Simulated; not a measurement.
## The TiGe2N4 monolayer under a gate

How does the TiGe2N4 monolayer take up charge from its gate?

Calculated with an electronic-structure code; plane-wave DFT, PBE-D3(BJ), built-in PAW.

## Step 1: Starting point

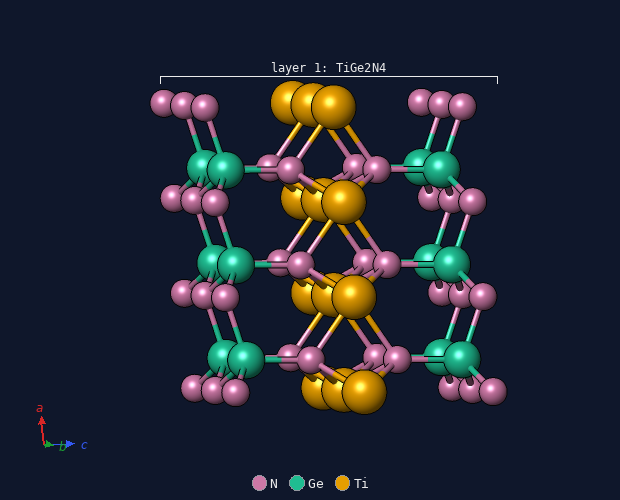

The starting structure, seen from the side, with the c axis across the page (nitrogen pink, germanium teal, titanium orange). 3×2×1 cells are drawn. Bonds to atoms that aren't drawn are left out. Some periodic images of atoms are drawn too.

The cell holds 7 atoms: 4 N, 2 Ge and 1 Ti. Cell: a = 3.020 Å, b = 3.020 Å, c = 45.602 Å, α = 90.0°, β = 90.0°, γ = 120.0°. Vacuum lies along c.

As a file:

```xyz
7
Lattice="3.0200 0.0000 0.0000 -1.5100 2.6154 0.0000 0.0000 0.0000 45.6024" Properties=species:S:1:pos:R:3
N     0.0000    0.0000   19.1500
Ge    0.0000    1.7436   19.7378
N     0.0000    1.7436   21.5778
Ti    0.0000    0.0000   22.8012
N     0.0000    1.7436   24.0246
Ge    0.0000    1.7436   25.8646
N     0.0000    0.0000   26.4524
```

## Step 2: Relaxation

The starting cell is a guess, so the in-plane lattice and the atoms are relaxed first, with the slab cut off from its images along the normal.

input.yaml

```yaml
crystal:
  lattice:
    - [3.02, 0.0, 0.0]
    - [-1.51, 2.6153967194, 0.0]
    - [0.0, 0.0, 45.6023765639]
  atoms:
    - { symbol: "N", position: [0.0, 0.0, 0.4199342544] }
    - { symbol: Ge, position: [0.3333333333, 0.6666666667, 0.4328231468] }
    - { symbol: "N", position: [0.3333333333, 0.6666666667, 0.4731719211] }
    - { symbol: Ti, position: [0.0, 0.0, 0.5] }
    - { symbol: "N", position: [0.3333333333, 0.6666666667, 0.5268280789] }
    - { symbol: Ge, position: [0.3333333333, 0.6666666667, 0.5671768532] }
    - { symbol: "N", position: [0.0, 0.0, 0.5800657456] }
  periodic: [true, true, false]
kpoints:
  mp_grid: { grid: [12, 12, 1] }
hamiltonian:
  xc: pbe
  dispersion: d3bj
scf:
  occupations: { method: fermi_dirac, width: 0.05 }
  convergence: { dr2_threshold: 1.0e-09 }
relax:
  f_tol: 0.004
  max_steps: 90
  cell: {}
output:
  write_potential: true
  write_density: true
  volumetric_format: npy
```

On the command line:

```console
> dft run input.yaml --threads 4 --pin off --max-ram 16384MiB --backend cpu --events-out ev --progress --plain --runs-dir out
```

Numbers of over 12 decimals in the logs are rounded to 6 here.

The program printed:

```text
Warning: relax.cell: scf.convergence.dr2_threshold = 1e-9 eV is looser than the 2.33822619111e-10 eV advised for a relaxation that steers and ends on the stress (1e-10 eV for each atom of the cell: 7, times the square of relax.cell.stress_2d_tol = 0.05 N/m over 17.3 Å (the atoms' height at the walk's start and 5 Å past either face), 2.890e-2 GPa, over a crystal's default 0.05). What an SCF threshold leaves in a stress goes as its square root, and in the free energy as the threshold itself, and one threshold admits the most on a small cell: [figures from the program's tests cut] Set scf.convergence.dr2_threshold to 2.33822619111e-10 eV or tighter. [rest of the remark cut]
Engine: dft, aarch64-unknown-linux-gnu
Pseudopotentials: kind: paw
Pseudopotential: N, paw, valence charge 5, recommended cutoff 420 eV (normal), N.paw
Pseudopotential: Ge, paw, valence charge 14, recommended cutoff 420 eV (normal), Ge.paw
Pseudopotential: Ti, paw, valence charge 12, recommended cutoff 420 eV (normal), Ti.paw
Functional definition: PBE
  parameter kappa = 0.804
  parameter beta = 0.066725
  exchange = pbe_x(kappa = kappa, mu = beta*pi^2/3)
  correlation = pbe_c(beta = beta)
Crystal: 7 atoms, lattice volume = 360.190 Å³
Basis set: ecut = 420 eV, 6909 PW (Γ), exchange–correlation on 48×48×640 points (8 copies of the dense FFT grid, shifted against one another)
Bands: 37, of which v1, the nominal top of the filled ones, is band 30 counted from 1 (29 counted from 0)
Symmetry: 12 space group operations
Space group: P-6m2 (ITA 187), of the structure as read, at distance tolerance 7.1e-5 Å
k-points: 19 of 144 (time reversal used)
Non-local potential: N, projectors of the file, l = 0: 2, l = 1: 2, l = 2: 1
Non-local potential: Ge, projectors of the file, l = 0: 2, l = 1: 2, l = 2: 3, l = 3: 1
Non-local potential: Ti, projectors of the file, l = 0: 3, l = 1: 2, l = 2: 3, l = 3: 1
PAW form: soft (Blöchl's): semilocal exchange-correlation on the pseudo side does not see the compensation charge
PAW one-centre angular grid: N, 110 points (default); XC on 64 Gauss nodes
PAW one-centre angular grid: Ge, 590 points (default); XC on 64 Gauss nodes
PAW one-centre angular grid: Ti, 590 points (default); XC on 64 Gauss nodes
Initial density: superposition of atomic densities (neutral atoms: chi_scale 0, normalization atom), corrected by the library's trained network
Initial wavefunctions: pseudopotential atomic-orbital guess
Functional: x = pbe(κ = 0.804, μ = 0.219515), c = pbe(β = 0.066725)
SCF iter   1: F=—  HF=-12629.600515 eV  |F-HF|=—  |Δ(HF+E_count)|=         —  Δρ=2.39e-3  dr2=5.10e-2  ethr=1.77e-3  ⟨swp⟩=10.8  Hψ=4202  notcnv=0  defer=18
preconditioner: auto → Resta (q_TF=auto, 2.024 Å⁻¹)  ε∞=1.7  [insulator: Δε(μ)=1.449 eV  Ē_g=17.215 eV  σ=0.050 eV  W_gap=1.00  n_scr=28 (ndim 8)  ℏωp=14.1 eV  f_vac=0.767  D(μ)=0.00/eV (n_scr^D=0)  ε∞_Penn≈1.7  vacuum switching on, ρ_ref=2.1e-2 e/Å³]
SCF iter   2: F=—  HF=-12629.605148 eV  |F-HF|=—  |Δ(HF+E_count)|=   4.63e-3  Δρ=3.76e-3  dr2=9.80e-2  ethr=8.50e-5  ⟨swp⟩=3.8  Hψ=1767  notcnv=0  defer=35
SCF iter   3: F=—  HF=-12629.595276 eV  |F-HF|=—  |Δ(HF+E_count)|=   9.87e-3  Δρ=1.38e-3  dr2=1.10e-2  ethr=8.50e-5  ⟨swp⟩=2.9  Hψ=1106  notcnv=0  defer=35
SCF iter   4: F=—  HF=-12629.595938 eV  |F-HF|=—  |Δ(HF+E_count)|=   6.62e-4  Δρ=5.97e-4  dr2=2.05e-3  ethr=1.84e-5  ⟨swp⟩=2.9  Hψ=1149  notcnv=0  defer=35
SCF iter   5: F=—  HF=-12629.595818 eV  |F-HF|=—  |Δ(HF+E_count)|=   1.20e-4  Δρ=1.50e-4  dr2=4.56e-5  ethr=3.42e-6  ⟨swp⟩=3.2  Hψ=1168  notcnv=0  defer=35
SCF iter   6: F=—  HF=-12629.595798 eV  |F-HF|=—  |Δ(HF+E_count)|=   2.01e-5  Δρ=5.82e-5  dr2=5.78e-6  ethr=7.60e-8  ⟨swp⟩=3.2  Hψ=1503  notcnv=0  defer=35
SCF iter   7: F=—  HF=-12629.595804 eV  |F-HF|=—  |Δ(HF+E_count)|=   5.92e-6  Δρ=9.65e-6  dr2=2.53e-7  ethr=9.64e-9  ⟨swp⟩=3.0  Hψ=1421  notcnv=0  defer=35
SCF iter   8: F=—  HF=-12629.595859 eV  |F-HF|=—  |Δ(HF+E_count)|=   5.54e-5  Δρ=3.86e-6  dr2=4.41e-8  ethr=4.21e-10  ⟨swp⟩=3.4  Hψ=1591  notcnv=0  defer=35
SCF iter   9: F=—  HF=-12629.595859 eV  |F-HF|=—  |Δ(HF+E_count)|=   1.17e-7  Δρ=1.05e-6  dr2=2.80e-9  ethr=7.36e-11  ⟨swp⟩=3.7  Hψ=1481  notcnv=0  defer=35
SCF iter  10: F=-12629.595859 eV  HF=-12629.595859 eV  |F-HF|=1.31e-10  |Δ(HF+E_count)|=   2.23e-8  Δρ=3.25e-7  dr2=2.20e-10  ethr=1.67e-12  ⟨swp⟩=11.8  Hψ=5368  notcnv=0
SCF 1 converged in 10 iterations: F = -12629.595859 eV  dr2 = 2.20e-10
  greatest PAW one-centre occupation: 0.999 electrons in one spin orbital (limit 2), on the Ti atom at site 3 (counted from 0), in its partial waves of l = 0
relax step   1: F+E_penalty+E_count = -12629.59585937 eV  Δ(F+E_penalty+E_count) = +0.000e0 eV  max|allowed force component| = 2.146e0 eV/Å  Δτ_max = 0.0000 Å  P = +3.212 N/m  Ω = 360.190 Å³  fix = [c, alpha, beta]  reactions: c +0.000 N/m  (10 SCF iters, accepted)
Crystal: 7 atoms, lattice volume = 366.973 Å³
Basis set: ecut = 420 eV, 7101 PW (Γ), exchange–correlation on 48×48×640 points (8 copies of the dense FFT grid, shifted against one another)
Initial density: handed on by an earlier stage of this run
Initial wavefunctions: those handed on with the density
iter 1 solved again at ethr=5.66e-4 eV; its pass at ethr=3.10e-3 eV (dr2=3.40e-1 eV) is discarded
SCF iter   1: F=—  HF=-12629.785830 eV  |F-HF|=—  |Δ(HF+E_count)|=         —  Δρ=1.01e-2  dr2=3.36e-1  ethr=5.66e-4  ⟨swp⟩=2.5  Hψ=4781  notcnv=0
preconditioner: auto → Resta (q_TF=auto, 2.017 Å⁻¹)  ε∞=1.7  [insulator: Δε(μ)=1.083 eV  Ē_g=17.090 eV  σ=0.050 eV  W_gap=1.00  n_scr=28 (ndim 8)  ℏωp=14.0 eV  f_vac=0.775  D(μ)=0.00/eV (n_scr^D=0)  ε∞_Penn≈1.7  vacuum switching on, ρ_ref=2.1e-2 e/Å³]
SCF iter   2: F=—  HF=-12629.765819 eV  |F-HF|=—  |Δ(HF+E_count)|=   2.00e-2  Δρ=7.43e-3  dr2=3.24e-1  ethr=5.60e-4  ⟨swp⟩=4.5  Hψ=1390  notcnv=0
SCF iter   3: F=—  HF=-12629.721788 eV  |F-HF|=—  |Δ(HF+E_count)|=   4.40e-2  Δρ=4.16e-3  dr2=5.13e-2  ethr=5.40e-4  ⟨swp⟩=3.6  Hψ=1184  notcnv=0  defer=32
SCF iter   4: F=—  HF=-12629.717548 eV  |F-HF|=—  |Δ(HF+E_count)|=   4.24e-3  Δρ=1.68e-3  dr2=8.67e-3  ethr=8.55e-5  ⟨swp⟩=2.4  Hψ=1108  notcnv=0  defer=32
SCF iter   5: F=—  HF=-12629.717324 eV  |F-HF|=—  |Δ(HF+E_count)|=   2.24e-4  Δρ=3.42e-4  dr2=5.24e-4  ethr=1.45e-5  ⟨swp⟩=2.7  Hψ=1299  notcnv=0  defer=32
SCF iter   6: F=—  HF=-12629.717323 eV  |F-HF|=—  |Δ(HF+E_count)|=   1.53e-6  Δρ=1.97e-4  dr2=1.45e-4  ethr=8.73e-7  ⟨swp⟩=3.1  Hψ=1161  notcnv=0  defer=32
SCF iter   7: F=—  HF=-12629.717303 eV  |F-HF|=—  |Δ(HF+E_count)|=   2.00e-5  Δρ=4.82e-5  dr2=6.66e-6  ethr=2.41e-7  ⟨swp⟩=2.9  Hψ=1144  notcnv=0  defer=32
[...]
SCF 3 converged in 10 iterations: F = -12629.763722 eV  dr2 = 3.60e-10
relax step   3: F+E_penalty+E_count = -12629.76372164 eV  Δ(F+E_penalty+E_count) = -4.630e-2 eV  max|allowed force component| = 1.467e-1 eV/Å  Δτ_max = 0.0713 Å  P = +0.544 N/m  Ω = 363.860 Å³  energy of the carried Pulay correction = -2.359e-3 eV  fix = [c, alpha, beta]  reactions: c +0.000 N/m  (10 SCF iters, accepted)
[...]
relax step   4: F+E_penalty+E_count = -12629.76573251 eV  Δ(F+E_penalty+E_count) = -2.011e-3 eV  max|allowed force component| = 2.922e-2 eV/Å  Δτ_max = 0.0124 Å  P = +0.286 N/m  Ω = 363.893 Å³  energy of the carried Pulay correction = -2.380e-3 eV  fix = [c, alpha, beta]  reactions: c +0.000 N/m  (10 SCF iters, accepted)
[...]
relax step   5: F+E_penalty+E_count = -12629.76571114 eV  Δ(F+E_penalty+E_count) = +2.137e-5 eV  max|allowed force component| = 1.156e-2 eV/Å  Δτ_max = 0.0023 Å  P = +0.023 N/m  Ω = 364.129 Å³  energy of the carried Pulay correction = -2.531e-3 eV  fix = [c, alpha, beta]  reactions: c +0.000 N/m  (8 SCF iters, accepted)
[...]
relax step   6: F+E_penalty+E_count = -12629.76568130 eV  Δ(F+E_penalty+E_count) = +2.984e-5 eV  max|allowed force component| = 3.775e-4 eV/Å  Δτ_max = 0.0004 Å  P = -0.004 N/m  Ω = 364.185 Å³  energy of the carried Pulay correction = -2.567e-3 eV  fix = [c, alpha, beta]  reactions: c -0.000 N/m  (7 SCF iters, accepted)
[...]
relax step   7: F+E_penalty+E_count = -12629.76845619 eV  Δ(F+E_penalty+E_count) = -2.775e-3 eV  max|allowed force component| = 5.165e-4 eV/Å  Δτ_max = 0.0000 Å  P = +0.066 N/m  Ω = 364.185 Å³  fix = [c, alpha, beta]  reactions: c +0.000 N/m  stress off target by 6.58e-2 N/m on what of the cell is left free  SCF on the basis re-selected at this cell (its energy is not comparable with the rows above)  (7 SCF iters)
[...]
relax step   8: F+E_penalty+E_count = -12629.76840399 eV  Δ(F+E_penalty+E_count) = +5.220e-5 eV  max|allowed force component| = 6.805e-5 eV/Å  Δτ_max = 0.0001 Å  P = +0.001 N/m  Ω = 364.271 Å³  energy of the carried Pulay correction = -5.610e-5 eV  fix = [c, alpha, beta]  reactions: c +0.000 N/m  (6 SCF iters, accepted)
iter 1 solved again at ethr=5.47e-7 eV; its pass at ethr=3.10e-3 eV (dr2=3.28e-4 eV) is discarded
SCF iter   1: F=—  HF=-12629.768477 eV  |F-HF|=—  |Δ(HF+E_count)|=         —  Δρ=2.76e-6  dr2=2.35e-8  ethr=5.47e-7  ⟨swp⟩=5.3  Hψ=6848  notcnv=0
eigensolver tolerance schedule: the retry pair's looser diagonalisation over-reported the residual by 13946.53 of it (diagonalisation noise at an unbounded share of the residual, at the tolerance the schedule requests for it); recorded, not acted on — ethr = c·dr2/N_el stays at c = 1.0e-1
SCF iter   2: F=—  HF=-12629.768453 eV  |F-HF|=—  |Δ(HF+E_count)|=   2.42e-5  Δρ=3.06e-6  dr2=3.88e-8  ethr=3.92e-11  ⟨swp⟩=6.4  Hψ=2952  notcnv=0
SCF iter   3: F=—  HF=-12629.768453 eV  |F-HF|=—  |Δ(HF+E_count)|=   8.05e-9  Δρ=1.05e-6  dr2=5.66e-9  ethr=3.92e-11  ⟨swp⟩=3.0  Hψ=1270  notcnv=0
SCF iter   4: F=—  HF=-12629.768453 eV  |F-HF|=—  |Δ(HF+E_count)|=  8.19e-10  Δρ=9.43e-7  dr2=3.22e-9  ethr=9.43e-12  ⟨swp⟩=2.2  Hψ=1044  notcnv=0
SCF iter   5: F=-12629.768453 eV  HF=-12629.768453 eV  |F-HF|=3.58e-10  |Δ(HF+E_count)|=  6.26e-10  Δρ=4.55e-7  dr2=6.36e-10  ethr=1.67e-12  ⟨swp⟩=14.4  Hψ=6336  notcnv=0
SCF 9 converged in 5 iterations: F = -12629.768453 eV  dr2 = 6.36e-10
relax step   9: F+E_penalty+E_count = -12629.76845258 eV  Δ(F+E_penalty+E_count) = -4.860e-5 eV  max|allowed force component| = 6.276e-5 eV/Å  Δτ_max = 0.0000 Å  P = +0.001 N/m  Ω = 364.271 Å³  fix = [c, alpha, beta]  reactions: c +0.000 N/m  stress off target by 1.31e-3 N/m on what of the cell is left free  SCF on the basis re-selected at this cell (its energy is not comparable with the rows above)  (5 SCF iters)
basis re-selected at this cell: Δ(F+E_penalty+E_count) = -4.860e-5 eV, ΔP = +0.001 N/m vs the last step (what re-selecting the basis moved, of the pressure what is left beyond the Pulay correction that the steps carried, after the strain that the cell walked since its last selection, with what the two solves' SCF thresholds leave and, on support functions, any second-order correction that the steps lacked; it is no m [...]
WARN: The output density's exchange-correlation potential varies sharply where the density is thin. Do not read a vacuum level from v_tot or v_xc, or from such a field of the output density. On a cell that repeats whose density bears no net charge and no dipole along the vacuum's axis use v_es (v_loc + v_h of the components); under efield.dipole_correction with no amplitude use v_es + v_field, which holds any externa [...]
SCF converged after 5 iterations
Free energy (F): -12629.768453 eV
Harris-Foulkes:  -12629.768453 eV  (|F-HF|=3.58e-10)
Internal energy: -12629.768452 eV  (E = F + TS)
E sigma→0 (E₀):  -12629.768452 eV
Entropy (-TS):   -0.000001 eV (-0.000 meV/atom)
Fermi energy:    -6.254381 eV
--- Per-component energies (eV) ---
  E_band       = -1396.151508
  E_kinetic    = 1019.206296
  E_local      = -347692.949451  (includes V_loc(G=0)·N_el)
  E_nonlocal   = 1034.159923
  E_hartree    = 172842.453411
  E_xc         = -489.541195
  E_vxc        = -557.888913  (∫ρ·V_xc dr)
  E_paw        = -5602.616666  (= ΣΔE_a)
  E_vpaw       = -883.584574  (= ΣTr[D̂ρ^β])
  E_aug_tail   = 0.000873  (compensation charges beyond the density's cutoff)
  E_ewald      = 166261.161936
  E_disp       = -1.643579  (pairwise vdW)
  E_smearing   = -0.000001  (= −TS)
  E_closure    = -0.000000  (closes the sum)
  Σ components = -12629.768453   (vs F -12629.768453, Δ=0.00e0)
--- Forces (eV/Å), atoms counted from 1 ---
  atom   1  N      0.00000000    -0.00000000     0.00006276
  atom   2  Ge    -0.00000000     0.00000000     0.00003752
  atom   3  N     -0.00000000    -0.00000000    -0.00000090
  atom   4  Ti    -0.00000000    -0.00000000    -0.00000000
  atom   5  N      0.00000000    -0.00000000     0.00000090
  atom   6  Ge    -0.00000000     0.00000000    -0.00003752
  atom   7  N      0.00000000    -0.00000000    -0.00006276
  max |Σ_I F_I| component: 1.19e-15 eV/Å
--- 2D stress c σ (N/m, compression-positive) ---
        0.001310       0.000000       0.000000
        0.000000       0.001310      -0.000000
        0.000000      -0.000000       0.000000
  P = ½ c Tr σ = 0.0013 N/m
--- Band table (eV; the first three rows and the last of 19) ---
  k-point 0: bands = [... 26 lower, -8.3988, -7.4546, -7.4546, -7.0585, -5.0019, -3.4825, -3.3256, -2.7871, ... 3 higher]
  k-point 1: bands = [... 26 lower, -8.4673, -7.6347, -7.5607, -6.9037, -4.8007, -3.4228, -3.3248, -2.6513, ... 3 higher]
  k-point 2: bands = [... 26 lower, -8.4400, -7.9477, -7.8289, -6.9261, -4.8998, -3.3453, -3.2359, -2.6688, ... 3 higher]
  k-point 18: bands = [... 26 lower, -9.1614, -8.9026, -7.7159, -7.1586, -5.2197, -4.1065, -2.5340, -2.1173, ... 3 higher]
  the weakly bound empty levels are not read free of the cell's end (no_gap_told)
--- Relaxed structure (7 steps of the walk, 7 accepted, 2 SCFs on fresh bases) ---
  F+E_penalty+E_count = -12629.76845258 eV   max|allowed force component| = 6.276e-5 eV/Å   (the final SCF, on the basis selected at the relaxed cell)
  cell:  # Å, volume = 364.2711 Å³
    - [3.037060, 0.0, 0]
    - [-1.518530, 2.630171, 0]
    - [0, 0, 45.6023765639]
  atoms:
    - { symbol: N, position: [1.0592827993699127e-17, -5.131870481170235e-17, 0.420054] }
    - { symbol: Ge, position: [0.333333, 0.666667, 0.433722] }
    - { symbol: N, position: [0.333333, 0.666667, 0.474869] }
    - { symbol: Ti, position: [1.0573552618555012e-17, -5.135725556199065e-17, 0.5] }
    - { symbol: N, position: [0.333333, 0.666667, 0.525131] }
    - { symbol: Ge, position: [0.333333, 0.666667, 0.566278] }
    - { symbol: N, position: [1.0554277243410856e-17, -5.139580631227889e-17, 0.579946] }
```

It took 73 s on 4 threads of Arm Neoverse V1, shared host; peak memory 0.82 GiB; 4.7 min of CPU time.

Step by step:

```csv
step,energy less that of the first step (eV),largest force component (eV/Å),volume (Å³)
1,0.0000,2.1460,360.19
2,-0.1216,0.3439,366.97
3,-0.1679,0.1467,363.86
4,-0.1699,0.0292,363.89
5,-0.1699,0.0116,364.13
6,-0.1698,0.0004,364.18
7*,-0.1726,0.0005,364.18
8,-0.1725,0.0001,364.27
9*,-0.1726,0.0001,364.27
```

Relaxation steps marked * repeat the geometry before them on a plane-wave basis chosen anew for their cell, so energy and pressure can jump there.

The run keeps the 12 symmetry operations that it works with, so distortions that break them were not tested.

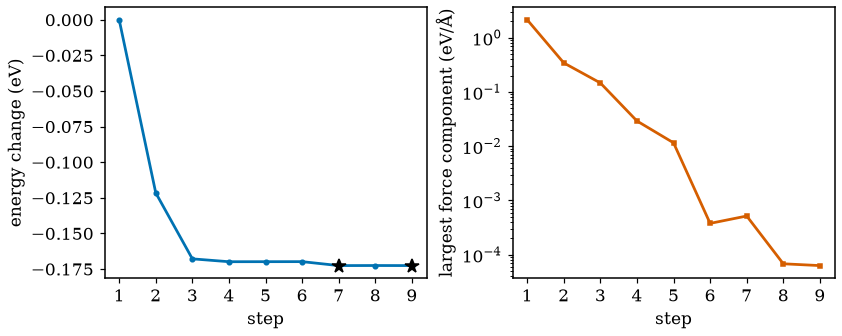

Energy and largest force along the relaxation. Stars mark steps on a basis chosen anew.

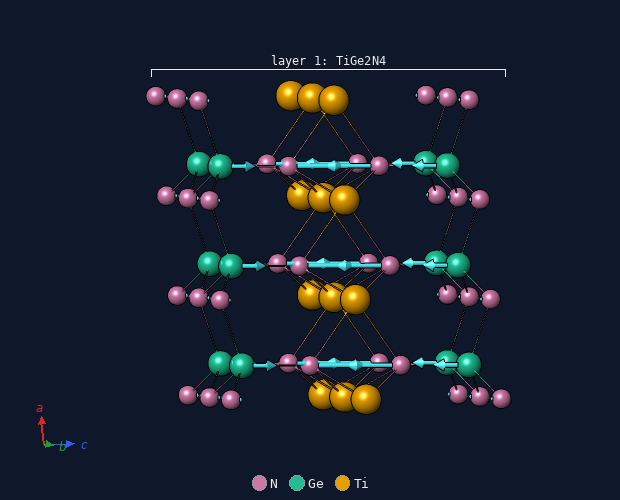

Displacements in the relaxation, exaggerated, measured against the changing cell; the longest in the cell stands for 0.08 Å. Bonds to atoms that aren't drawn are left out. 3×2×1 cells are drawn. Some periodic images of atoms are drawn too.

```csv
cell as run,before,after,change
a (Å),3.020,3.037,+0.6 %
b (Å),3.020,3.037,+0.6 %
```

The atoms that moved most (Å, along periodic axes as changes of fractional coordinates times the final cell, across vacuum about the mean position):

```csv
atom,dx,dy,dz,length
N3,0.000,0.000,0.077,0.077
N5,0.000,0.000,-0.077,0.077
Ge2,0.000,0.000,0.041,0.041
Ge6,0.000,0.000,-0.041,0.041
N1,0.000,0.000,0.005,0.005
N7,0.000,0.000,-0.005,0.005
```

Final coordinates:

```xyz
7
Lattice="3.0371 0.0000 0.0000 -1.5185 2.6302 0.0000 0.0000 0.0000 45.6024" Properties=species:S:1:pos:R:3
N     0.0000    0.0000   19.1554
Ge    0.0000    1.7534   19.7788
N     0.0000    1.7534   21.6551
Ti    0.0000    0.0000   22.8012
N     0.0000    1.7534   23.9472
Ge    0.0000    1.7534   25.8236
N     0.0000    0.0000   26.4469
```

The lattice constant a goes from 3.020 to 3.037 Å.

[end of part 1 of 4]

[Logs are printed without paths, hosts, clocks, repeated set-up lines and the standing remarks that a program may print on its own settings, such as how far it seeks lower states.]

[Hosts, paths, dates, database ids (printed as entryN), source tags and the programs' standing remarks are cut or masked in the printed files.]

[Maps of the electrostatic potential energy from the program leave out the sawtooth potential of an applied field or a dipole correction, so their vacuum need not be flat; planar profiles and work functions include it.]
